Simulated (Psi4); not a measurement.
# BH2SO (SMILES O[B]S): UMP3/aug-cc-pVDZ

Aim: the vertical ionisation energy of BH2SO at UMP3/aug-cc-pVDZ, from 2 runs. 

The results are computed with Psi4 1.11.

1 further run of the same task is left out (set aside as unsound or not needed).

## (1) The structure to begin with

BH2SO has 5 atoms, charge 0, and is taken as a doublet. As SMILES, `O[B]S`. Geometry: relaxed at PBE0-D4/def2-TZVP. This is a higher conformer, about 7 kJ/mol above the lowest found by a separate search.

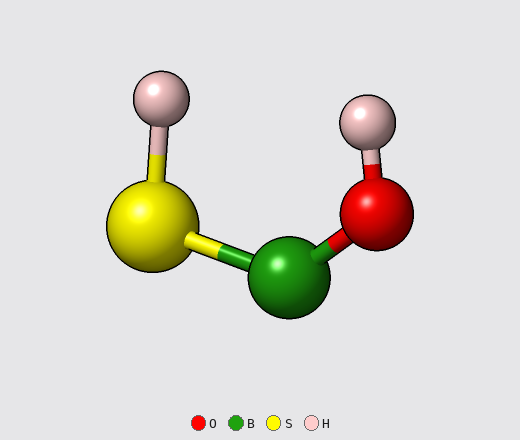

Viewed from a chosen angle; oxygen red, boron green, sulfur yellow, hydrogen pink.

## (2) A single-point energy at UMP3/aug-cc-pVDZ

The input, input.json:

```json
{
 "schema_name": "qcschema_input",
 "schema_version": 1,
 "molecule": {
  "schema_name": "qcschema_molecule",
  "schema_version": 2,
  "symbols": ["O", "B", "S", "H", "H"],
  "geometry": [-2.44662841, -0.10336802, -0.8231647, -0.85850258, 1.56015789, 0.20730296, 2.36933862, 1.31184788, 1.15481163, -1.78975961, -1.77634256, -1.14271739, 2.81966035, -1.13119006, 0.52572181],
  "molecular_charge": 0,
  "molecular_multiplicity": 2,
  "fix_symmetry": "c1"
 },
 "driver": "energy",
 "model": {
  "method": "mp3",
  "basis": "aug-cc-pVDZ"
 },
 "keywords": {
  "reference": "uhf",
  "puream": true,
  "e_convergence": 1e-09,
  "d_convergence": 1e-08,
  "scf_type": "pk",
  "num_frozen_docc": 7,
  "maxiter": 200,
  "mp_type": "conv"
 }
}
```

Started as:

```
psi4 --qcschema input.json -n 1 --memory 1600MB
```

stdout:

```text
[...]
  Running in c1 symmetry.
[...]
  Nuclear repulsion =   80.849772412487340
[...]
  Multiplicity = 2
[...]
  Nalpha       = 16
  Nbeta        = 15
[...]
    Number of basis functions: 91
[...]
   @UHF iter   1:  -498.17058581960453   -6.36751e-01   5.01551e-03 ADIIS/DIIS
[...]
   @UHF iter  15:  -498.27797590346950   -3.97904e-12   7.47244e-09 DIIS
[...]
   @S^2 Observed:                7.554868981E-01
[...]
    Orbital Energies [Eh]
    ---------------------
    Alpha Occupied:
       1A    -91.970986     2A    -20.610461     3A     -8.975363
       4A     -7.685693     5A     -6.656921     6A     -6.655724
       7A     -6.653760     8A     -1.404561     9A     -1.000400
      10A     -0.794544    11A     -0.645073    12A     -0.613797
      13A     -0.572332    14A     -0.483709    15A     -0.401341
      16A     -0.343847
    Alpha Virtual:
      17A      0.030540    18A      0.053658    19A      0.057957
      20A      0.061516    21A      0.074321    22A      0.092779
      23A      0.116823    24A      0.120207    25A      0.153787
[...]
  @UHF Final Energy:  -498.27797590346950
   => Energetics <=
    Nuclear Repulsion Energy =             80.8497724124873400
    One-Electron Energy =                -847.7650237544389711
    Two-Electron Energy =                 268.6372754384821064
    Total Energy =                       -498.2779759034694962
  UHF NO Occupations:
  HONO-2 :   14  A 1.9991534
  HONO-1 :   15  A 1.9985506
[...]
 Multipole Moments:
 ------------------------------------------------------------------------------------
     Multipole            Electronic (a.u.)      Nuclear  (a.u.)        Total (a.u.)
 ------------------------------------------------------------------------------------
 L = 1.  Multiply by 2.5417464519 to convert [e a0] to [Debye]
 Dipole X            :         -0.4909937            0.7379454            0.2469517
 Dipole Y            :          1.7161059           -2.6623430           -0.9462371
 Dipole Z            :          0.3862655           -0.6066986           -0.2204332
 Magnitude           :                                                    1.0024672
[...]
	SCS-MP2 Total Energy (a.u.)        :  -498.67147654837004
	SOS-MP2 Total Energy (a.u.)        :  -498.66591796829147
[...]
	SOS-PI-MP2 Total Energy (a.u.)     :  -498.69575966558546
[...]
	MP2 Total Energy (a.u.)            :  -498.68259370852707
[...]
	SCS-MP3 Total Energy (a.u.)        :  -498.67678158825493
[...]
	MP3 Total Energy (a.u.)            :  -498.70381386806656
[...]
```

The result, in JSON:

```text
{
 "driver": "energy",
 "model": {
  "method": "mp3",
  "basis": "aug-cc-pVDZ"
 },
 "success": true,
 "return_result": -498.70381386806656,
 "properties": {
  "calcinfo_nbasis": 91,
  "calcinfo_nmo": 91,
  "calcinfo_nalpha": 16,
  "calcinfo_nbeta": 15,
  "calcinfo_natom": 5,
  "nuclear_repulsion_energy": 80.84977241248734,
  "return_energy": -498.70381386806656,
  "scf_one_electron_energy": -847.765023754439,
  "scf_two_electron_energy": 268.6372754384821,
  "scf_dipole_moment": [0.2469517287247176, -0.9462370783498952, -0.22043315750700138],
  "scf_total_energy": -498.2779759034695,
  "scf_iterations": 15,
  "mp2_same_spin_correlation_energy": -0.10620083211761339,
  "mp2_opposite_spin_correlation_energy": -0.29841697293996133,
  "mp2_singles_energy": 0.0,
  "mp2_doubles_energy": -0.4046178050575747,
  "mp2_correlation_energy": -0.40461780505756906,
  "mp2_total_energy": -498.68259370852707
 }
}
```

Run time: 23 s. Hardware: 1 thread of AMD EPYC 7B13 (Zen 3), shared host; peak memory 0.74 GiB.

## (3) The singlet cation

The input, bh2os.xyz:

```xyz
5
BH2OS
O     -1.294700    -0.054700    -0.435600
B     -0.454300     0.825600     0.109700
S      1.253800     0.694200     0.611100
H     -0.947100    -0.940000    -0.604700
H      1.492100    -0.598600     0.278200
```

The input, bh2os_ase.py:

```python
import numpy as np
from ase.calculators.psi4 import Psi4
from ase.io import read

a = read('bh2os.xyz')
calc = Psi4(atoms=a, method='mp3', basis='aug-cc-pVDZ', memory='1600MB', num_threads=1, charge=1, multiplicity=1, label='calc', reference='rhf')
calc.psi4.set_options({'puream': True, 'e_convergence': 1e-09, 'd_convergence': 1e-08, 'scf_type': 'pk', 'num_frozen_docc': 7, 'mp_type': 'conv'})
a.calc = calc

print(f'energy: {a.get_potential_energy():.6f} eV')
```

Started as:

```
python bh2os_ase.py
```

calc.dat:

```text
[...]
  Running in c1 symmetry.
[...]
  Nuclear repulsion =   80.849772422660863
[...]
  Multiplicity = 1
[...]
  Nalpha       = 15
  Nbeta        = 15
[...]
    Number of basis functions: 91
[...]
   @RHF iter   1:  -497.86881523251640   -3.34980e-01   5.04502e-03 ADIIS/DIIS
[...]
   @RHF iter  12:  -497.97899912211489   -4.20641e-12   4.52134e-09 DIIS
[...]
    Orbital Energies [Eh]
    ---------------------
    Doubly Occupied:
       1A    -92.232684     2A    -20.875968     3A     -9.233915
       4A     -8.049096     5A     -6.915590     6A     -6.914249
       7A     -6.912316     8A     -1.665804     9A     -1.247600
      10A     -1.049356    11A     -0.891651    12A     -0.854632
      13A     -0.832268    14A     -0.720413    15A     -0.640135
[...]
  @RHF Final Energy:  -497.97899912211489
   => Energetics <=
    Nuclear Repulsion Energy =             80.8497724226608625
    One-Electron Energy =                -839.5861882810703491
    Two-Electron Energy =                 260.7574167362946014
    Total Energy =                       -497.9789991221148853
[...]
 Multipole Moments:
 ------------------------------------------------------------------------------------
     Multipole            Electronic (a.u.)      Nuclear  (a.u.)        Total (a.u.)
 ------------------------------------------------------------------------------------
 L = 1.  Multiply by 2.5417464519 to convert [e a0] to [Debye]
 Dipole X            :         -1.1355942            0.7379454           -0.3976488
 Dipole Y            :          2.3409759           -2.6623430           -0.3213671
 Dipole Z            :          0.3788376           -0.6066986           -0.2278610
 Magnitude           :                                                    0.5597517
[...]
	SCS-MP2 Total Energy (a.u.)        :  -498.36995609234719
	SOS-MP2 Total Energy (a.u.)        :  -498.36559125448719
[...]
	SOS-PI-MP2 Total Energy (a.u.)     :  -498.39532911082352
[...]
	MP2 Total Energy (a.u.)            :  -498.37868576806721
[...]
	SCS-MP3 Total Energy (a.u.)        :  -498.37474751028276
[...]
	MP3 Total Energy (a.u.)            :  -498.39785143980953
[...]
```

On the terminal:

```text
energy: -13562.096329 eV
```

Wall time 13 s (1 thread of AMD EPYC 7B13 (Zen 3), shared host); peak memory 0.74 GiB.

## (4) Outcome

At UMP3/aug-cc-pVDZ, 7 core orbitals frozen:

```
                                                                 quantity          value
                                              doublet BH2SO: total energy  -498.70381 Eh
doublet BH2SO: HOMO energy (Hartree–Fock orbitals) (highest over α and β)       -9.36 eV
 doublet BH2SO: LUMO energy (Hartree–Fock orbitals) (lowest over α and β)        0.64 eV
               doublet BH2SO: correlation energy (7 core orbitals frozen)     -425.8 mEh
                         doublet BH2SO: ⟨S²⟩ of the reference determinant          0.755
                                             singlet cation: total energy  -498.39785 Eh
                      singlet cation: HOMO energy (Hartree–Fock orbitals)      -17.42 eV
                      singlet cation: LUMO energy (Hartree–Fock orbitals)       -6.91 eV
                    singlet cation: HOMO–LUMO gap (Hartree–Fock orbitals)       10.51 eV
              singlet cation: correlation energy (7 core orbitals frozen)     -418.9 mEh
                       vertical ionisation energy (to the singlet cation)       8.326 eV
```

In words: Removing an electron at fixed nuclei costs 8.33 eV (803 kJ/mol). Only the singlet of the ionised species was computed; a triplet could lie lower.
